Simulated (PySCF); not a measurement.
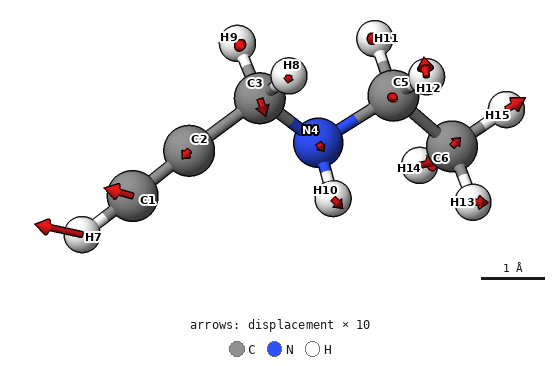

This is a relaxation of C₅H₉N. The starting structure is drawn; red arrows show the displacements, magnified 10 times. The two geometries are superimposed by the best rigid fit.

The picture is a ball-and-stick view, seen at a tilt.

The start comes from GFN2-xTB.

Computed with PBE0-D3(BJ)/def2-SVP geometry optimisation, gas phase in PySCF 2.14.0, density-fitted response routines. 

Q: Which element moves most?

A: Hydrogen: up to 0.087 Å, against 0.053 Å for carbon.

Q: Describe the change and its energy.

A: The largest move after the best rigid fit is that of H7, 0.087 Å. Largest moves by element: H 0.087 Å, C 0.053 Å, N 0.018 Å. Among the contacts that change: C1–H7 1.049 → 1.074 Å, C6–H13 1.088 → 1.102 Å, C1–C2 1.197 → 1.210 Å, C2–C3 1.450 → 1.460 Å. Among the angles between lasting bonds that change: H8–C3–H9 107.8° → 105.3°. The energy falls by 4.89 kJ/mol in 3 geometry steps. The largest force component goes from 0.94 to 0.0063 eV/Å.

Cost: the PBE0-D3(BJ)/def2-SVP geometry optimisation behind this (15 atoms in its input) took 23 s (wall time) on one thread (processor not recorded).
